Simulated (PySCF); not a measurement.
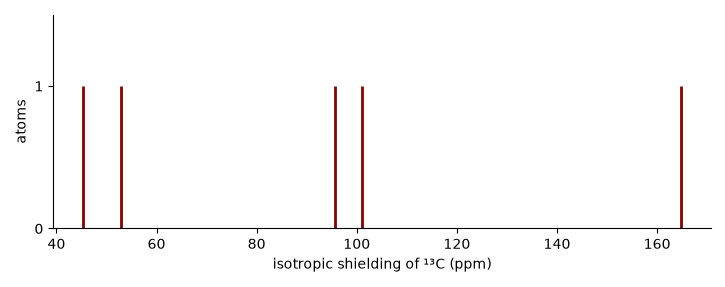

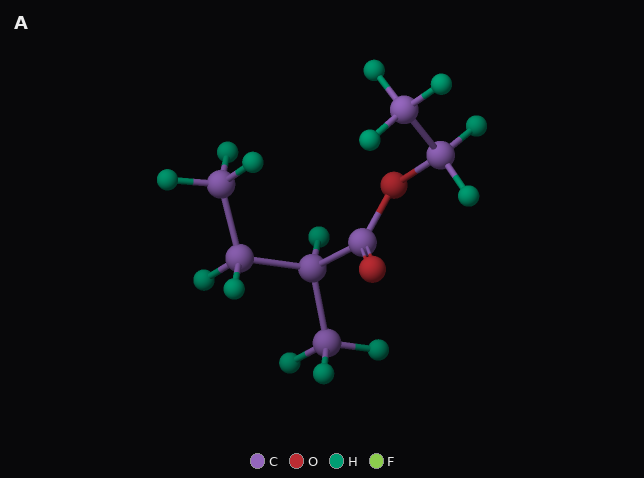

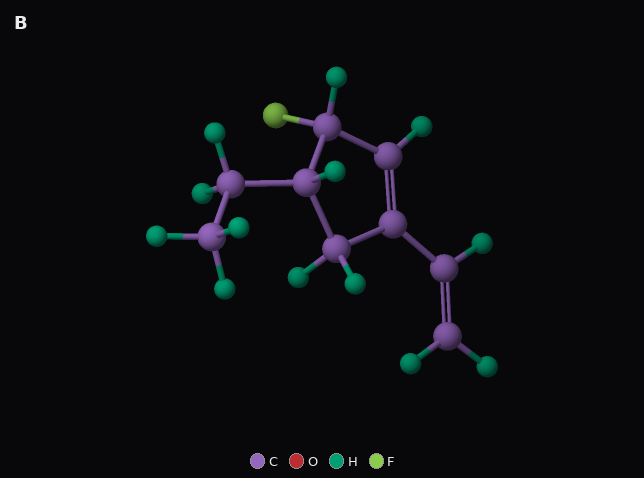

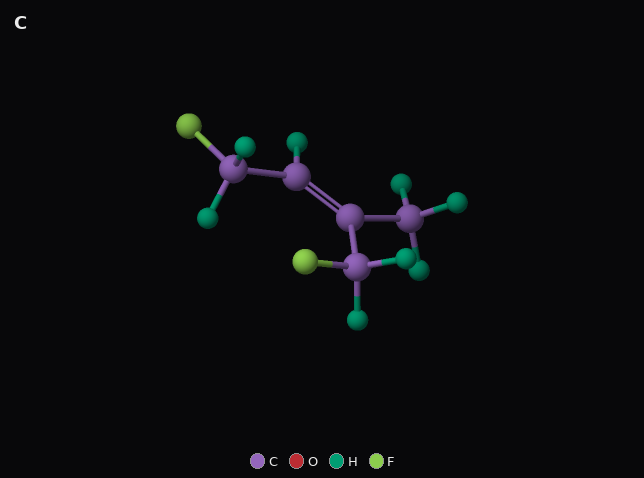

The sticks are computed shieldings of one of the molecules, for one fixed geometry (PBE0-D3(BJ)/def2-SVP) without averaging over rotations. Low shielding means a high chemical shift. Method: GIAO PBE0/pcSseg-1 NMR shielding, non-relativistic, IEF-PCM water (PySCF 2.14.0).

### Match the spectrum to a structure.

C, `C/C(=C/CF)CF`. Its 5 C atoms give lines at 45.3, 53.0, 95.6, 101.1, 164.8 ppm.

Time and hardware: 3 timed runs behind this (PBE0/pcSseg-1 NMR shielding; inputs of 15 to 23 atoms) needed 12 to 40 s of wall time each, on one thread (processor not recorded).
